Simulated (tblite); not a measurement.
C$_{3}$H$_{7}$O$_{3}$Si: frequency calculation

System: C$_{3}$H$_{7}$O$_{3}$Si, multiplicity 2.
Method: GFN2-xTB harmonic vibrations, gas phase (tblite 0.8.0).

It belongs to a series of runs on one base structure; here: H removed from Si.

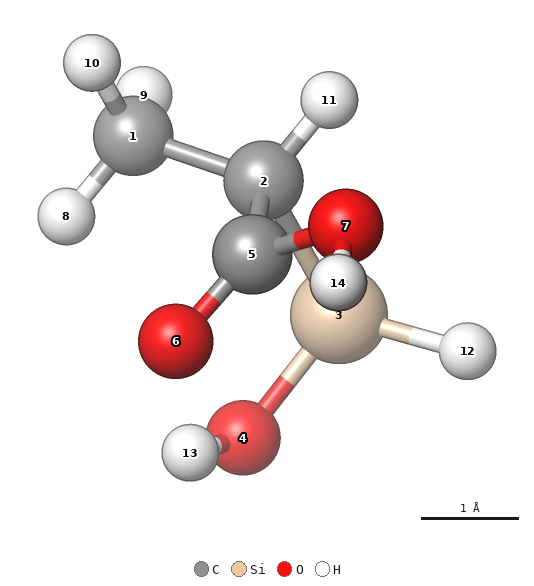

Figure 1. The input geometry (ball-and-stick view, seen at a tilt; atoms are numbered from 1 in the order of the input). Bond lengths as drawn: C–C 1.48 to 1.52 Å, C–H 1.09 Å, C–O 1.22 to 1.35 Å, C–Si 1.93 Å, H–O 0.97 Å, H–Si 1.46 Å and O–Si 1.61 Å.

**Input file**
```
{"job": {"kind": "ir", "xc": "GFN2-xTB", "basis": "xTB"}, "charge": 0, "multiplicity": 2}
C      0.255598    -1.728667    -0.033823
C      0.233941    -0.369793     0.655539
Si    -1.553818     0.354545     0.803929
O     -2.157327     0.544446    -0.681414
C      0.815448     0.700129    -0.177761
O      0.558192     0.888258    -1.353250
O      1.572713     1.569626     0.523312
H     -0.175685    -1.653592    -1.029492
H     -0.312689    -2.456929     0.539947
H      1.278919    -2.088330    -0.134691
H      0.740822    -0.400783     1.617609
H     -1.576801     1.612411     1.546986
H     -1.544669     0.736937    -1.404870
H      1.864677     2.291270    -0.054113
```

The first line tells a small driver script what to run in tblite; the rest is the geometry in Å.

Hardware: 1 CPU thread, shared host.

Run as:
```bash
OMP_NUM_THREADS=1 python <driver script> task.json out
```

**Log**
```
mode    cm-1     km/mol
  1      74.7      1.52
  2      94.5      3.19
  3     151.7      2.91
  4     175.6      1.56
  5     181.7      1.47
  6     243.1      4.47
  7     288.6     10.68
  8     447.9     30.96
  9     475.1    106.62
 10     539.7     54.33
 11     565.0     70.73
 12     604.2     34.58
 13     616.6     79.98
 14     657.2     10.50
 15     718.7    111.47
 16     835.8    218.17
 17     860.1     21.44
 18     925.7    155.68
 19    1012.7     11.17
 20    1068.2     96.07
 21    1080.8    165.22
 22    1122.7    146.77
 23    1156.0     47.26
 24    1209.8     69.77
 25    1325.9    101.34
 26    1413.4      3.45
 27    1489.0      3.44
 28    1501.5      3.52
 29    1705.3    475.04
 30    2261.3    297.26
 31    3009.0     17.78
 32    3014.7     29.04
 33    3033.4     25.52
 34    3040.9     17.87
 35    3384.2     18.69
 36    3459.3     35.03
```

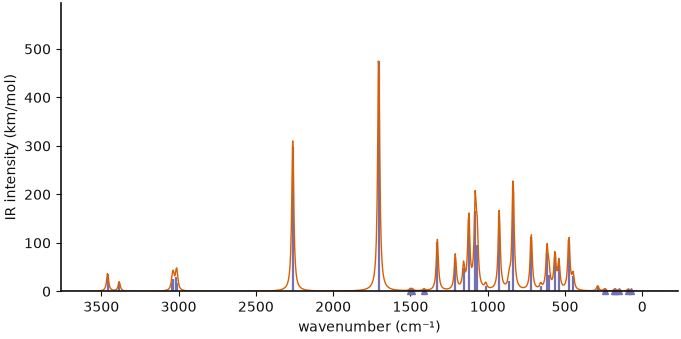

Figure 2. Harmonic infrared spectrum, unscaled: sticks (degenerate modes added up, dark ones marked on the axis) with a Lorentzian envelope of 16 cm⁻¹ full width, scaled to the tallest stick. 36 modes from 75 to 3459 cm⁻¹, none imaginary. The strongest line is at 1705 cm⁻¹ (475 km/mol).

**Summary**

| quantity | value |
| --- | --- |
| outcome | converged |
| total energy | −651.0309 eV |
| zero-point energy | 62.5360 kcal/mol |
| peak memory | 0.17 GiB |

The GFN2-xTB harmonic vibrations run behind this (14 atoms in its input) took 0.41 s (wall time) on one thread of Arm Neoverse V1. The machine was shared with other jobs.
